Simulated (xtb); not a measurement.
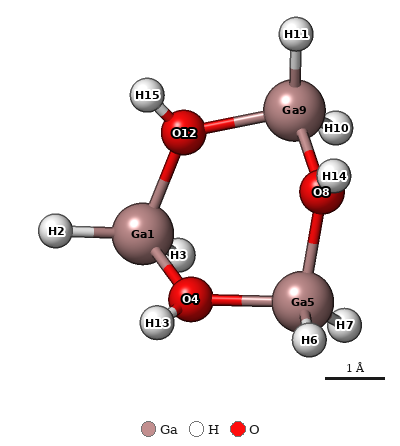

The structure (ball-and-stick view, seen at a tilt; atoms are numbered from 1 in the order of the input). Sticks mark near contacts. Bond lengths as drawn: Ga–H 1.53 to 1.55 Å, Ga–O 1.94 to 1.95 Å and H–O 0.96 Å.

**Single-point calculation of Ga$_{3}$H$_{9}$O$_{3}$**

Ga$_{3}$H$_{9}$O$_{3}$, computed with GFN2-xTB (xtb 6.7.1).

The geometry comes from this level: GFN2-xTB.

### Output
```
* xtb version 6.7.1
   ID    Z sym.   atoms
    1   31 ga     1, 5, 9
    2    1 h      2, 3, 6, 7, 10, 11, 13-15
    3    8 o      4, 8, 12

           -------------------------------------------------
          |                Calculation Setup                |
           -------------------------------------------------

          program call               : xtb coord --chrg 0 --input xtb.inp --scc --parallel 1
          coordinate file            : coord
          omp threads                :                     1

           -------------------------------------------------
          |                 G F N 2 - x T B                 |
           -------------------------------------------------

      * Hamiltonian:
        H0-scaling (s, p, d)           1.850000    2.230000    2.230000
        zeta-weighting                 0.500000
      * Dispersion:
        s8                             2.700000
        a1                             0.520000
        a2                             5.000000
        s9                             5.000000
      * Repulsion:
        kExp                           1.500000    1.000000
        rExp                           1.000000
      * Coulomb:
        alpha                          2.000000
        third order                    shell-resolved
        anisotropic                    true
        a3                             3.000000
        a5                             4.000000
        cn-shift                       1.200000
        cn-exp                         4.000000
        max-rad                        5.000000

          ...................................................
          :                      SETUP                      :
          :.................................................:
          :  # basis functions                  51          :
          :  # atomic orbitals                  48          :
          :  # shells                           24          :
          :  # electrons                        36          :
          :  max. iterations                   250          :
          :  Hamiltonian                  GFN2-xTB          :
          :  restarted?                      false          :
          :  GBSA solvation                  false          :
          :  PC potential                    false          :
          :  electronic temp.          300.0000000     K    :
          :  accuracy                    1.0000000          :
          :  -> integral cutoff          0.2500000E+02      :
          :  -> integral neglect         0.1000000E-07      :
          :  -> SCF convergence          0.1000000E-05 Eh   :
          :  -> wf. convergence          0.1000000E-03 e    :
          :  Broyden damping             0.4000000          :
          :  net charge                          0          :
          :  unpaired electrons                  0          :
          ...................................................

 iter      E             dE          RMSdq      gap      omega  full diag
   1    -20.5355346 -0.205355E+02  0.140E+01    8.28       0.0  T
   2    -20.6532769 -0.117742E+00  0.975E+00    7.31       1.0  T
   3    -20.6536760 -0.399113E-03  0.108E+00    6.77       1.0  T
   4    -20.6579053 -0.422930E-02  0.601E-01    6.94       1.0  T
   5    -20.6579789 -0.735534E-04  0.244E-01    6.93       1.0  T
   6    -20.6580783 -0.993776E-04  0.608E-02    6.97       1.0  T
   7    -20.6580803 -0.200967E-05  0.265E-02    6.97       1.0  T
   8    -20.6580816 -0.138040E-05  0.320E-03    6.97       8.1  T
   9    -20.6580817 -0.188806E-07  0.441E-04    6.97      58.5  T
  10    -20.6580817 -0.186056E-10  0.175E-04    6.97     147.2  T

   *** convergence criteria satisfied after 10 iterations ***

         #    Occupation            Energy/Eh            Energy/eV
      -------------------------------------------------------------
         1        2.0000           -0.7192813             -19.5726
       ...           ...                  ...                  ...
        12        2.0000           -0.5048655             -13.7381
        13        2.0000           -0.5047042             -13.7337
        14        2.0000           -0.4734326             -12.8828
        15        2.0000           -0.4733831             -12.8814
        16        2.0000           -0.4253705             -11.5749
        17        2.0000           -0.4252547             -11.5718
        18        2.0000           -0.4220569             -11.4848 (HOMO)
        19                         -0.1660232              -4.5177 (LUMO)
        20                         -0.1402958              -3.8176
        21                         -0.1402611              -3.8167
        22                         -0.1348183              -3.6686
        23                         -0.1342031              -3.6519
       ...                                ...                  ...
        48                          1.3067047              35.5572
      -------------------------------------------------------------
                  HL-Gap            0.2560337 Eh            6.9670 eV
             Fermi-level           -0.2940401 Eh           -8.0012 eV

 SCC (total)                   0 d,  0 h,  0 min,  0.029 sec
 SCC setup                      ...        0 min,  0.000 sec (  0.683%)
 Dispersion                     ...        0 min,  0.000 sec (  0.451%)
 classical contributions        ...        0 min,  0.000 sec (  0.589%)
 integral evaluation            ...        0 min,  0.005 sec ( 16.777%)
 iterations                     ...        0 min,  0.013 sec ( 43.382%)
 molecular gradient             ...        0 min,  0.011 sec ( 37.055%)
 printout                       ...        0 min,  0.000 sec (  0.954%)

         :::::::::::::::::::::::::::::::::::::::::::::::::::::
         ::                     SUMMARY                     ::
         :::::::::::::::::::::::::::::::::::::::::::::::::::::
         :: total energy             -20.575715583281 Eh    ::
         :: gradient norm              0.000620123175 Eh/a0 ::
         :: HOMO-LUMO gap              6.967030800367 eV    ::
         ::.................................................::
         :: SCC energy               -20.658036281693 Eh    ::
         :: -> isotropic ES            0.118796493392 Eh    ::
         :: -> anisotropic ES         -0.001851082423 Eh    ::
         :: -> anisotropic XC          0.003067426020 Eh    ::
         :: -> dispersion             -0.012127346974 Eh    ::
         :: repulsion energy           0.082320698412 Eh    ::
         :: add. restraining           0.000000000000 Eh    ::
         :: total charge              -0.000000000000 e     ::
         :::::::::::::::::::::::::::::::::::::::::::::::::::::

           -------------------------------------------------
          |                Property Printout                |
           -------------------------------------------------

    * Orbital Energies and Occupations

         #    Occupation            Energy/Eh            Energy/eV
      -------------------------------------------------------------
         1        2.0000           -0.7192813             -19.5726
       ...           ...                  ...                  ...
         6        2.0000           -0.6176275             -16.8065
         7        2.0000           -0.5814966             -15.8233
         8        2.0000           -0.5813810             -15.8202
         9        2.0000           -0.5291420             -14.3987
        10        2.0000           -0.5272486             -14.3472
        11        2.0000           -0.5241329             -14.2624
        12        2.0000           -0.5048655             -13.7381
        13        2.0000           -0.5047042             -13.7337
        14        2.0000           -0.4734326             -12.8828
        15        2.0000           -0.4733831             -12.8814
        16        2.0000           -0.4253705             -11.5749
        17        2.0000           -0.4252547             -11.5718
        18        2.0000           -0.4220569             -11.4848 (HOMO)
        19                         -0.1660232              -4.5177 (LUMO)
        20                         -0.1402958              -3.8176
        21                         -0.1402611              -3.8167
        22                         -0.1348183              -3.6686
        23                         -0.1342031              -3.6519
        24                         -0.1340097              -3.6466
        25                         -0.1072930              -2.9196
        26                         -0.0142035              -0.3865
        27                         -0.0137626              -0.3745
        28                         -0.0071270              -0.1939
        29                          0.0265543               0.7226
       ...                                ...                  ...
        48                          1.3067047              35.5572
      -------------------------------------------------------------
                  HL-Gap            0.2560337 Eh            6.9670 eV
             Fermi-level           -0.2940401 Eh           -8.0012 eV

     #   Z          covCN         q      C6AA      α(0)
     1  31 ga       3.390     0.186   214.021    32.807
     2   1 h        0.906    -0.085     5.075     3.524
     3   1 h        0.911    -0.027     3.575     2.958
     4   8 o        2.266    -0.406    20.910     6.176
     5  31 ga       3.394     0.186   214.012    32.807
     6   1 h        0.906    -0.085     5.076     3.525
     7   1 h        0.911    -0.027     3.566     2.954
     8   8 o        2.267    -0.406    20.908     6.176
     9  31 ga       3.395     0.186   214.009    32.807
    10   1 h        0.911    -0.026     3.564     2.953
    11   1 h        0.906    -0.085     5.077     3.525
    12   8 o        2.266    -0.406    20.912     6.176
    13   1 h        0.806     0.332     0.632     1.249
    14   1 h        0.806     0.332     0.632     1.248
    15   1 h        0.806     0.332     0.632     1.249

 Mol. C6AA /au·bohr⁶  :       5061.778959
 Mol. C8AA /au·bohr⁸  :     326760.656657
 Mol. α(0) /au        :        140.133548

Wiberg/Mayer (AO) data.
largest (>0.10) Wiberg bond orders for each atom

 ---------------------------------------------------------------------------
     #   Z sym  total        # sym  WBO       # sym  WBO       # sym  WBO
 ---------------------------------------------------------------------------
     1  31 ga   3.093 --     3 h    0.803     2 h    0.790    12 o    0.701
                             4 o    0.700
     2   1 h    0.991 --     1 ga   0.790     3 h    0.124
     3   1 h    0.999 --     1 ga   0.803     2 h    0.124
     4   8 o    2.375 --    13 h    0.845     1 ga   0.700     5 ga   0.700
     5  31 ga   3.092 --     7 h    0.803     6 h    0.789     8 o    0.700
                             4 o    0.700
     6   1 h    0.991 --     5 ga   0.789     7 h    0.123
     7   1 h    0.999 --     5 ga   0.803     6 h    0.123
     8   8 o    2.375 --    14 h    0.844     9 ga   0.700     5 ga   0.700
     9  31 ga   3.092 --    10 h    0.803    11 h    0.789     8 o    0.700
                            12 o    0.699
    10   1 h    0.999 --     9 ga   0.803    11 h    0.123
    11   1 h    0.991 --     9 ga   0.789    10 h    0.123
    12   8 o    2.375 --    15 h    0.845     1 ga   0.701     9 ga   0.699
    13   1 h    0.890 --     4 o    0.845
    14   1 h    0.890 --     8 o    0.844
    15   1 h    0.890 --    12 o    0.845
 ---------------------------------------------------------------------------

Topologies differ in total number of bonds
Writing topology from bond orders to xtbtopo.mol

molecular dipole:
                 x           y           z       tot (Debye)
 q only:        0.094       0.693      -0.570
   full:        0.125       0.926      -0.761       3.063
molecular quadrupole (traceless):
                xx          xy          yy          xz          yz          zz
 q only:        0.014      -0.012       0.067      -0.091      -0.070      -0.081
  q+dip:       -3.811       1.005       3.236      -0.939      -5.853       0.576
   full:        0.321      -0.076      -0.156      -0.047       0.378      -0.165

           -------------------------------------------------
          | TOTAL ENERGY              -20.575715583281 Eh   |
          | GRADIENT NORM               0.000620123175 Eh/α |
          | HOMO-LUMO GAP               6.967030800367 eV   |
           -------------------------------------------------

------------------------------------------------------------------------
------------------------------------------------------------------------
 total:
 *  cpu-time:     0 d,  0 h,  0 min,  0.052 sec
 * ratio c/w:     0.966 speedup
 SCF:
 *  cpu-time:     0 d,  0 h,  0 min,  0.028 sec
 * ratio c/w:     0.969 speedup
```

### Standard error
```
normal termination of xtb
```

The run was set up as follows.

### Input (coord)
```
$coord
     -2.124940335358     -2.173166146058     -2.248698499260  ga
     -3.127817989697     -1.719915335067     -4.960776741539  h
     -2.519420663874     -4.470317223153     -0.547302480214  h
     -3.161077169490      0.824865453399     -0.389774910465  o
     -1.689037210191      1.857959828471      2.816598994232  ga
     -2.461028126623      4.668266034708      3.084826720362  h
     -2.042926221549     -0.294438227478      4.707704618929  h
      1.860378677910      1.980621951220      1.876875986978  o
      3.650931975516     -0.863226893729      0.394971657308  ga
      3.449846218594     -3.097563474442      2.211735456262  h
      6.055400599228      0.328415503199     -0.773427108287  h
      1.486571953198     -1.540070099786     -2.500844656068  o
     -4.178089975241      2.047858406734     -1.276358819095  h
      2.641893814011      3.621433350710      1.756708302713  h
      2.159314453565     -1.170704231467     -4.152219624595  h
$end
```

### File xtb.inp
```
$scc
   broydamp=0.4
$end
```

Launched with:
```bash
xtb coord --chrg 0 --input xtb.inp --scc --parallel 1 | tee run.log
```

### Key numbers

```json
{"quantity": "outcome", "value": "converged"}
{"quantity": "electrons treated", "value": "36"}
{"quantity": "total energy", "value": "−20.575716 hartree"}
{"quantity": "dispersion energy", "value": "−0.012127 hartree"}
{"quantity": "basis functions", "value": "51"}
{"quantity": "HOMO", "value": "−11.48 eV"}
{"quantity": "LUMO", "value": "−4.52 eV"}
{"quantity": "dipole moment", "value": "3.06 D"}
{"quantity": "hardware", "value": "1 thread of Intel Xeon @ 2.50GHz (Skylake/Cascade Lake), 189 GiB of memory available, shared host"}
{"quantity": "peak memory", "value": "0.073 GiB"}
```

Settings noted for this run: method = gfn2-xtb; task = energy; x = {"broyden_damping": 0.4}.
